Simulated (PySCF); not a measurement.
# C$_{7}$H$_{10}$O$_{2}$Si (SMILES OCc1ccc([SiH2]O)cc1): what the fields show

```
atom    x (Å)    y (Å)    z (Å)
   O   3.7505  -0.4876  -0.0817
   C   2.9437   0.5651   0.4104
   C   1.4765   0.3124   0.1748
   C   0.6536  -0.1273   1.2035
   C  -0.6813  -0.3980   0.9650
   C  -1.2368  -0.2475  -0.3024
  Si  -3.0716  -0.6114  -0.5926
   O  -4.0190   0.4184   0.2399
   C  -0.3981   0.1830  -1.3263
   C   0.9360   0.4609  -1.0962
   H   3.4476  -1.3135   0.3117
   H   3.2721   1.4553  -0.1324
   H   3.1324   0.7179   1.4834
   H   1.0611  -0.2522   2.1981
   H  -1.3082  -0.7321   1.7800
   H  -3.4653  -1.8857  -0.0086
   H  -3.3338  -0.5108  -2.0306
   H  -3.9367   1.3650   0.1596
   H  -0.7997   0.3051  -2.3226
   H   1.5718   0.7937  -1.9040
```

Geometry: GFN2-xTB.

Method: PySCF, PBE0/pcSseg-1, SCF density, gas phase, non-relativistic.

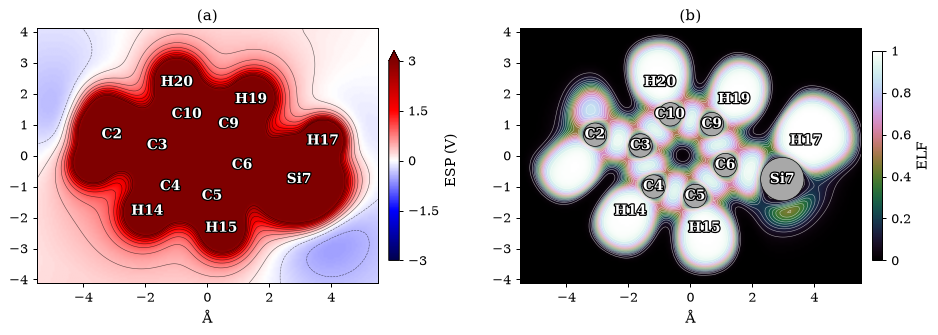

Figure 1. (a) molecular electrostatic potential; (b) ELF on the plane of atoms C4, C5 and H15. Grey discs cover the atomic cores in the ELF map.

### What does the map show?

- The plane passes through C, Si and H nuclei.
- C–C (1.38 Å): the ELF peaks at about 0.95 between the atoms: localised, covalent bonding.
- C–Si (1.89 Å): the ELF peaks at about 1 between the atoms (a shared electron pair).
- C–C (1.51 Å): the ELF peaks at about 0.95 between the atoms (a shared electron pair).
- C–H (1.08 Å): the ELF climbs to about 1 towards the hydrogen, as it does in any bond to H; an ordinary covalent bond to hydrogen.
- In this plane, outside the dense part of the molecule, the potential is most negative (−0.6 V) near H16, which lies off the plane.

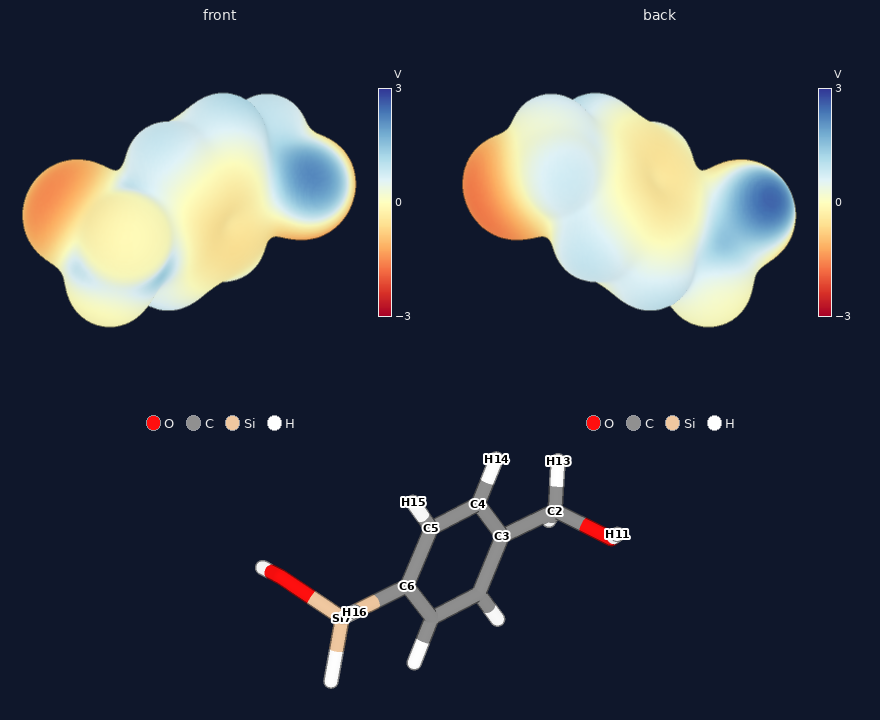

Figure 2. The electrostatic potential painted on the density surface at 0.002 e/bohr³, seen from the front and from behind; red is negative and blue positive. The bare structure is drawn below in the same view.

### Which sites attract a positive test charge, and which a negative one?

A positive charge is drawn to the negative regions and a negative charge to the positive ones. The most negative region (about −1.6 V, or −37 kcal/mol for a unit charge) lies over O1, the most positive (about +2.4 V, or +55 kcal/mol for a unit charge) over H18. O1 is a likely acceptor of a hydrogen bond.

Time and hardware: the PBE0/pcSseg-1 NMR shielding run behind this (20 atoms in its input) needed 62 s of wall time on one thread of Arm Neoverse V1, with a peak memory of 1.1 GiB. The host was shared, so the time is rough.
